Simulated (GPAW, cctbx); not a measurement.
# CdAu: does the functional change the density? PBE, LDA, revPBE and r²SCAN

CdAu (space group Pm3̄m, No. 221), with a = 3.387 Å. The same cell was run with PBE, LDA, revPBE and r²SCAN in GPAW, and the bars show how far three structure factors of the conventional cell lie from those by PBE. The cell and the atoms were relaxed with PBE first. Core electrons are frozen as in free atoms, for r²SCAN as in those by PBE.

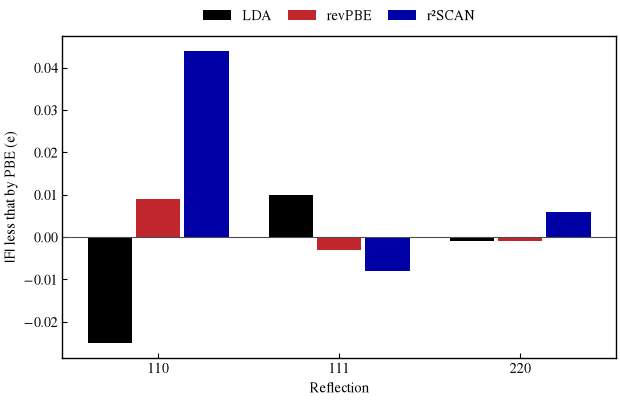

```
functional  F(110) (e)  F(111) (e)  F(220) (e)
       PBE     104.621      26.983      79.337
       LDA     104.596      26.993      79.336
    revPBE     104.630      26.980      79.336
    r²SCAN     104.665      26.975      79.343
```

The largest difference is 0.044 e, by r²SCAN on 110. For comparison, bonding itself changes |F| of 110 by −0.240 e with PBE, so the choice of functional is a small correction to it. Whether CdAu takes this structure at room conditions isn't tested here.

Values given without a source come from calculations.

Run times and hardware (CdAu), on shared hosts:

| program | run | level | atoms | k-mesh | cutoff | hardware | runs | wall time |
| --- | --- | --- | --- | --- | --- | --- | --- | --- |
| GPAW | SCF and density | PBE | 2 | 7×7×7 | 450 eV | 4 MPI ranks of Arm Neoverse V2 | 1 | 4.7 s |
| cctbx | structure factors | – | – | – | – | 1 thread of Arm Neoverse V2 | 4 | 0.23 to 0.24 s each |
| GPAW | SCF and density | LDA | 2 | 7×7×7 | 450 eV | 4 MPI ranks of Arm Neoverse V2 | 1 | 4.5 s |
| GPAW | SCF and density | revPBE | 2 | 7×7×7 | 450 eV | 4 MPI ranks of Arm Neoverse V2 | 1 | 4.9 s |
| GPAW | SCF and density | r2SCAN | 2 | 7×7×7 | 450 eV | 4 MPI ranks of Arm Neoverse V2 | 1 | 9.4 s |

Each time is that of one step. Some steps read the files of earlier runs, which need not all be listed here.
